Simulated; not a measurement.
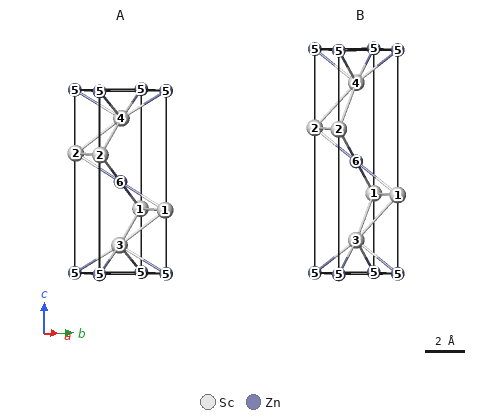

Two geometries of crystalline Sc2Zn (built on the marcasite_58 type) (coarse preliminary run), drawn at one scale. One is the start of a relaxation, the other its converged end. A ball-and-stick model of the cell of the calculation, seen from a free direction.

All numbers below come from DFT PBE, scalar-relativistic, plane waves, PAW. Settings: plane-wave cutoff 420 eV; k-point mesh 6 × 6 × 2; occupations gaussian; smearing width 0.1 eV; no spin polarisation; cell and atoms relaxed; force threshold 0.04 eV/Å; at most 70 steps.

Which of the two is the end point?

Structure B is the relaxed one. Case: marcasite type (Pnnm, No. 58). The energy falls by 0.721 eV per cell of the calculation in 6 accepted moves (8 points after the start). The largest force component goes from 0.15 to 0.015 eV/Å. Pressure: 2.77 GPa at the start and 0.01 GPa at the end. The SCF was repeated twice at an unchanged geometry on a basis and grid sized afresh for the cell, which shifted the energy by 35.9 meV per cell of the calculation at most. The largest moves relative to the cell, 0.074 Å, are those of Sc1, Sc2, Sc3 and Sc4. Sc2 goes along [0 −3 −1]. Zn stays in place. The volume changes by +5.2 %, with a 3.387 → 3.297 Å (−2.7 %), b 3.728 → 3.297 Å (−11.6 %), c 9.486 → 11.600 Å (+22.3 %). Near-neighbour distances that change, for instance: Sc1–Sc2 2.904 → 3.435 Å, Sc1–Sc1 3.728 → 3.297 Å, Sc1–Sc3 3.120 → 3.321 Å, Sc1–Sc1 (another image) 3.387 → 3.297 Å. The space group (tolerance 0.01 Å) goes from Pnnm (No. 58) to I4/mmm (No. 139). Cost: 2.6 min on 1 thread of Intel(R) Xeon(R) Platinum 8259CL CPU @ 2.50GHz (Skylake/Cascade Lake), with other jobs on the host, peak memory 0.53 GiB.
